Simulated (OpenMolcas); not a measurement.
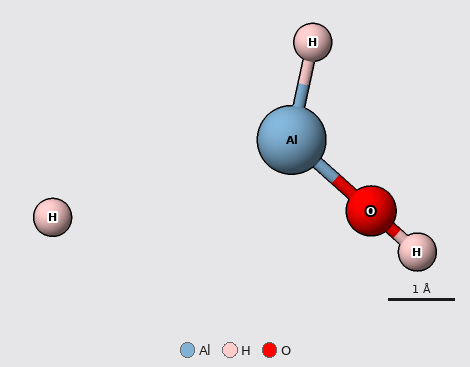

Figure 1. The structure as given in the input (ball-and-stick view, seen on its broad side). Sticks mark near contacts. Bond lengths as drawn: Al–H 1.53 Å, Al–O 1.64 Å and H–O 0.95 Å.

## Single-point calculation, with input and output: AlH3O

AlH3O (AlH2(OH)), computed with HF/STO-3G, UHF (OpenMolcas 26.06).

A bond length was changed on purpose from its optimised value.

## Input file
```
* AlH3O Hartree-Fock
&GATEWAY
BASLIB=$CurrDir
COORD=coord.xyz
BASIS=STO-3G
GROUP=NoSym
&SEWARD
&SCF
UHF
SCRAMBLE=0.25
PRORBITALS=1 1
```

## File coord.xyz
```
5

Al     1.400965    -1.525732     0.194543
H      2.928175    -1.559622     0.082433
H     -0.481020     1.769010    -0.311810
O      0.573745    -2.896882     0.530473
H      0.094915    -3.694182     0.719613
```

Hardware: 1 thread of Arm Neoverse V1, 24 GiB of memory available, shared host.

Command:
```bash
export MOLCAS_MEM=1860
pymolcas step1.input > step1.log
```

## Output
```
--- Start Module: gateway ---

                                              &GATEWAY

                       available to each process: 1.9 GB of memory, 1 thread

 Basis Set     1 Label: AL.STO-3G
 Basis set is read from library:.
 basistype.tbl is not found

 Basis Set     2 Label: H.STO-3G
 Basis set is read from library:.
 basistype.tbl is not found

 Basis Set     3 Label: O.STO-3G
 Basis set is read from library:.
 basistype.tbl is not found

 Basis Set     4 Label: H.STO-3G
 Basis set is read from library:.
 basistype.tbl is not found

++    Symmetry information:
      ---------------------

                    Character Table for C1

                             E
                    a        1  x, y, xy, Rz, z, xz, Ry, yz, Rx, I
--

++    Basis set information:
      ----------------------

      Basis set label: AL.STO-3G.........

      Electronic valence basis set:
      ------------------
      Associated Effective Charge  13.000000 au
      Associated Actual Charge     13.000000 au
      Nuclear Model: Point charge

      Shell  nPrim  nBasis  Cartesian Spherical Contaminant
         s       9       3        X
         p       6       2        X

      Basis set label: H.STO-3G.........

      Electronic valence basis set:
      ------------------
      Associated Effective Charge   1.000000 au
      Associated Actual Charge      1.000000 au
      Nuclear Model: Point charge

      Shell  nPrim  nBasis  Cartesian Spherical Contaminant
         s       3       1        X

      Basis set label: O.STO-3G.........

      Electronic valence basis set:
      ------------------
      Associated Effective Charge   8.000000 au
      Associated Actual Charge      8.000000 au
      Nuclear Model: Point charge

      Shell  nPrim  nBasis  Cartesian Spherical Contaminant
         s       6       2        X
         p       3       1        X

      Basis set label: H.STO-3G.........

      Electronic valence basis set:
      ------------------
      Associated Effective Charge   1.000000 au
      Associated Actual Charge      1.000000 au
      Nuclear Model: Point charge

      Shell  nPrim  nBasis  Cartesian Spherical Contaminant
         s       3       1        X
--

++    Molecular structure info:
      -------------------------

                    ************************************************
                    **** Cartesian Coordinates / bohr, angstrom ****
                    ************************************************

     Center  Label                x              y              z                     x              y              z
        1      AL1              2.647440      -2.883216       0.367633              1.400965      -1.525732       0.194543
        2      H2               5.533449      -2.947258       0.155776              2.928175      -1.559622       0.082433
        3      H3              -0.908996       3.342944      -0.589236             -0.481020       1.769010      -0.311810
        4      O4               1.084221      -5.474314       1.002449              0.573745      -2.896882       0.530473
        5      H5               0.179363      -6.980992       1.359871              0.094915      -3.694182       0.719613

                    ***************************************
                    *    InterNuclear Distances / bohr    *
                    ***************************************

               1 AL1           2 H2            3 H3            4 O4            5 H5
    1 AL1      0.000000
    2 H2       2.894483        0.000000
    3 H3       7.233872        9.034755        0.000000
    4 O4       3.091995        5.186376        9.178802        0.000000
    5 H5       4.885459        6.810807       10.562538        1.793488        0.000000

                    *******************************************
                    *    InterNuclear Distances / angstrom    *
                    *******************************************

               1 AL1           2 H2            3 H3            4 O4            5 H5
    1 AL1      0.000000
    2 H2       1.531694        0.000000
    3 H3       3.828000        4.780986        0.000000
    4 O4       1.636213        2.744512        4.857213        0.000000
    5 H5       2.585274        3.604124        5.589454        0.949073        0.000000
--

            Nuclear Potential Energy             49.81144405 au

--- Stop Module: gateway /rc=_RC_ALL_IS_WELL_ ---

--- Start Module: seward ---

                                              &SEWARD

                       available to each process: 1.9 GB of memory, 1 thread

               SEWARD will generate:
                  Multipole Moment integrals up to order  2
                  Kinetic Energy integrals
                  Nuclear Attraction integrals (point charge)
                  One-Electron Hamiltonian integrals
                  Velocity integrals
                  Orbital angular momentum around (  2.0351  -3.7390   0.5845 )
                  Velocity quadrupole around (  2.0351  -3.7390   0.5845 )
                  Two-Electron Repulsion integrals

                   Integrals are discarded if absolute value <: 1.00E-14
                   Integral cutoff threshold is set to       <: 1.00E-16

            Nuclear Potential Energy             49.81144405 au

      Basis set specifications :
      Symmetry species         a
      Basis functions           17

--- Stop Module: seward /rc=_RC_ALL_IS_WELL_ ---

--- Start Module: scf ---

                                                &SCF

                       available to each process: 1.9 GB of memory, 1 thread

++    Input section:
      --------------

      Header of the integral files:

      Cartesian coordinates in angstrom:
      -----------------------------------------------------
      No.  Label        X            Y            Z
      -----------------------------------------------------
       1   AL1        1.40096500  -1.52573200   0.19454300
       2   H2         2.92817500  -1.55962200   0.08243300
       3   H3        -0.48102000   1.76901000  -0.31181000
       4   O4         0.57374500  -2.89688200   0.53047300
       5   H5         0.09491500  -3.69418200   0.71961300
      -----------------------------------------------------
      Nuclear repulsion energy =   49.81144405
--

++    Orbital specifications:
      -----------------------

      Symmetry species               1
                                     a
      Frozen orbitals                0
      Occupied orbitals alpha       12
      Occupied orbitals beta        12
      Secondary orbitals alpha       5
      Secondary orbitals beta        5
      Deleted orbitals               0
      Total number of orbitals      17
      Number of basis functions     17
--

      Molecular charge                           0.000

++    Optimization specifications:
      ----------------------------

      SCF Algorithm: Conventional USCF
      D(i)-D(i-1) density differences are used
      Number of density matrices in core                 5
      Maximum number of NDDO SCF iterations            400
      Maximum number of HF SCF iterations              400
      Threshold for SCF energy change             1.00E-09
      Threshold for density matrix                1.00E-04
      Threshold for Fock matrix                   1.50E-04
      Threshold for linear dependence             1.00E-09
      Threshold at which DIIS is turned on        1.50E-01
      Maximum depth in the DIIS procedure                5
      Maximum depth in the BFGS Hessian update          30
      Threshold at which QNR/C2DIIS is turned on  7.50E-02
      Threshold for Norm(delta) (QNR/C2DIIS)      1.00E-03
      All orbitals punched on: UHFORB
--

      Input vectors read from INPORB
      Orbital file label: *Guess orbitals
      Start orbitals are scrambled in order to introduce symmetry breaking

++ Convergence information
                               UHF SCF        iterations: Energy and convergence statistics

Iter     Tot. SCF        One-elec.       Two-elec.     Energy      Max Dij or  Max Fij      DNorm      TNorm      AccCon     Time
         Energy          Energy          Energy        Change      Delta Norm                                                in Sec.
   1  -313.920893970  -536.657996913   172.925658894   0.00E+00    5.93E-01*   1.49E-01*    7.14E+00   6.08E+01   None         0.
   2  -312.569512373  -536.013511744   173.632555321   1.35E+00*   5.63E-01*   3.15E-01*    5.92E+00   6.14E+01   EDIIS        0.
   3  -313.752673552  -546.135817256   182.571699655  -1.18E+00*   2.46E-01*   2.91E-02*    4.34E+00   6.27E+01   EDIIS        0.
   4  -314.121570921  -535.060586793   171.127571823  -3.69E-01*   6.67E-01*   3.58E-02*    1.90E+00   6.06E+01   EDIIS        0.
   5  -314.068506335  -542.881715295   179.001764911   5.31E-02*   2.51E-01*   3.19E-02*    2.68E+00   6.20E+01   EDIIS        0.
   6  -314.194711626  -538.202454441   174.196298766  -1.26E-01*   6.89E-01*   4.83E-02*    8.95E-01   6.12E+01   EDIIS        0.
   7  -314.269310780  -539.764005085   175.683250256  -7.46E-02*   6.28E-01*   1.22E-01*    1.22E+00   6.15E+01   EDIIS        0.
   8  -314.382930921  -540.363150284   176.168775313  -1.14E-01*   3.18E-01*   6.76E-02*    1.39E+00   6.16E+01   EDIIS        0.
   9  -314.404544680  -540.484033284   176.268044554  -2.16E-02*   1.10E-01*   2.44E-02*    6.15E-01   6.16E+01   EDIIS        0.
  10  -314.406975776  -540.473744692   176.255324866  -2.43E-03*   6.78E-03*   1.27E-02*    2.07E-01   6.16E+01   c2DIIS       0.
  11  -314.407327878  -540.462668354   176.243896427  -3.52E-04*   4.50E-03*   6.79E-04*    2.13E-02   6.16E+01   QNRc2DIIS    0.
  12  -314.407333870  -540.465030301   176.246252381  -5.99E-06*   5.71E-03*   4.18E-04*    7.75E-03   6.16E+01   QNRc2DIIS    0.
  13  -314.407336688  -540.465703827   176.246923089  -2.82E-06*   7.79E-04    1.02E-04     9.71E-03   6.16E+01   QNRc2DIIS    0.
  14  -314.407336765  -540.465595296   176.246814481  -7.70E-08*   2.57E-04    2.44E-05     1.38E-03   6.16E+01   QNRc2DIIS    0.
  15  -314.407336772  -540.465490611   176.246709789  -7.21E-09*   8.52E-05    9.61E-06     4.59E-04   6.16E+01   QNRc2DIIS    0.
  16  -314.407336773  -540.465560030   176.246779208  -1.08E-09*   3.17E-05    4.47E-06     1.56E-04   6.16E+01   QNRc2DIIS    0.
  17  -314.407336774  -540.465570278   176.246789455  -1.73E-10    2.20E-05    1.71E-06     5.35E-05   6.16E+01   QNRc2DIIS    0.

       Convergence after  17 Iterations
--

 *****************************************************************************************************************************
 *                                             SCF/KS-DFT Program, Final results                                             *
 *                                                       Final Results                                                       *
 *****************************************************************************************************************************

::    Total SCF energy                               -314.4073367736
      One-electron energy                            -540.4655702785
      Two-electron energy                             176.2467894554
      Nuclear repulsion energy                         49.8114440495
      Kinetic energy (interpolated)                   311.6476893738
      Virial theorem                                    1.0088550228
      Total spin, S(S+1)                                1.0069541974
      Total spin, S                                     0.6211396868
      Max non-diagonal density matrix element           0.0000104401
      Max non-diagonal Fock matrix element              0.0000027889

      All orbitals with orbital energies smaller than  E(LUMO)+0.5 are printed

++    Molecular orbitals:
      -------------------

      Title: UHF orbitals (alpha)

      Molecular orbitals for symmetry species 1: a

          Orbital            1         2         3         4         5         6         7         8         9        10
          Energy          -57.7031  -20.0417   -4.6428   -2.8740   -2.8733   -2.8616   -1.1249   -0.5346   -0.4741   -0.3482
          Occ. No.          1.0000    1.0000    1.0000    1.0000    1.0000    1.0000    1.0000    1.0000    1.0000    1.0000

          Orbital           11        12        13        14        15        16
          Energy           -0.2919   -0.2792    0.3037    0.4199    0.5780    0.7480
          Occ. No.          1.0000    1.0000    0.0000    0.0000    0.0000    0.0000

--

      All orbitals with orbital energies smaller than  E(LUMO)+0.5 are printed

++    Molecular orbitals:
      -------------------

      Title: UHF orbitals (beta)

      Molecular orbitals for symmetry species 1: a

          Orbital            1         2         3         4         5         6         7         8         9        10
          Energy          -57.7134  -20.0441   -4.6630   -2.8940   -2.8817   -2.8796   -1.1327   -0.5551   -0.4113   -0.3139
          Occ. No.          1.0000    1.0000    1.0000    1.0000    1.0000    1.0000    1.0000    1.0000    1.0000    1.0000

          Orbital           11        12        13        14        15        16
          Energy           -0.2889   -0.1450    0.3002    0.3701    0.5541    0.6821
          Occ. No.          1.0000    1.0000    0.0000    0.0000    0.0000    0.0000

--

++    Molecular charges:
      ------------------

      Mulliken charges per centre and basis function type
      ---------------------------------------------------

                            AL1                     H2                      H3                      O4                      H5
                     alpha        beta       alpha        beta       alpha        beta       alpha        beta       alpha        beta
      1s           2.3875      2.7724      0.5509      0.7497      0.9998      0.0011      1.8566      1.8698      0.4087      0.4246
      2px          1.2116      1.2979      0.0000      0.0000      0.0000      0.0000      0.8570      0.8653      0.0000      0.0000
      2pz          1.0667      1.0879      0.0000      0.0000      0.0000      0.0000      0.9205      0.9047      0.0000      0.0000
      2py          1.0779      1.3429      0.0000      0.0000      0.0000      0.0000      0.6627      0.6838      0.0000      0.0000
      Total        5.7437      6.5012      0.5509      0.7497      0.9998      0.0011      4.2968      4.3235      0.4087      0.4246
      Total             12.2449                  1.3006                  1.0009                  8.6203                  0.8333

      Charge            0.7551                 -0.3006                 -0.0009                 -0.6203                  0.1667

      Total electronic charge=   24.000000

      Total            charge=   -0.000000
--

++    Molecular orbitals:
      -------------------

      Title: Natural orbitals

      Molecular orbitals for symmetry species 1: a

          Orbital            1         2         3         4         5         6         7         8         9        10
          Energy          -57.7083  -20.0425   -4.6524   -2.7763   -2.8637   -2.8772   -0.7616   -0.9824   -0.3041   -0.3270
          Occ. No.          2.0000    2.0000    2.0000    2.0000    2.0000    2.0000    2.0000    2.0000    1.9995    1.9995

          Orbital           11        12        13        14        15        16        17
          Energy           -0.3741   -0.0196    0.0092    0.6580    0.6261    0.3955    0.9116
          Occ. No.          1.9965    1.0466    0.9534    0.0035    0.0005    0.0005    0.0000

--

++    Molecular properties:
      ---------------------

      Charge (e):
                      =   -0.0000
      Dipole Moment (debye):
      Origin of the operator (angstrom)=    1.0769   -1.9786    0.3093
                   X= -1.0013E+00               Y=  7.4398E-01               Z= -7.9365E-02           Total=  1.2500E+00
      Quadrupole Moment (debye*angstrom):
      Origin of the operator (angstrom)=    1.0769   -1.9786    0.3093
                  XX= -1.8855E+01              XY= -9.7314E-02              XZ=  4.3427E-01              YY= -1.4278E+01
                  YZ=  1.4919E-01              ZZ= -1.3703E+01
      In traceless form (debye*angstrom)
                  XX= -4.8648E+00              XY= -1.4597E-01              XZ=  6.5140E-01              YY=  2.0009E+00
                  YZ=  2.2379E-01              ZZ=  2.8639E+00
--

--- Stop Module: scf /rc=_RC_ALL_IS_WELL_ ---

.##################.
.# Happy landing! #.
.##################.

    Timing: Wall=1.66 User=1.24 System=0.41
```

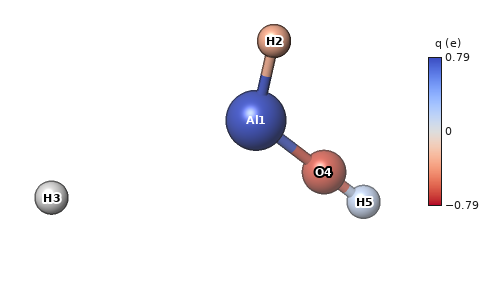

Figure 2. Mulliken charges, as the colour of each atom (ball-and-stick view, seen at a tilt; atoms are numbered from 1 in the order of the input). By element: Al +0.76, H −0.30 to +0.17 and O −0.62 e.

## Summary

```csv
quantity,value
outcome,converged
total energy,−314.407337 hartree
basis functions,17
⟨S²⟩,1.007
HOMO,−3.94 eV
LUMO,8.17 eV
dipole moment,1.25 debye
wall time,1.9 s
peak memory,0.37 GiB
```

## Notes

The record of the run, not the program, notes: spin contamination. ⟨S²⟩ is 1.01 against 0.00 for a pure state: the solution is spin-contaminated.
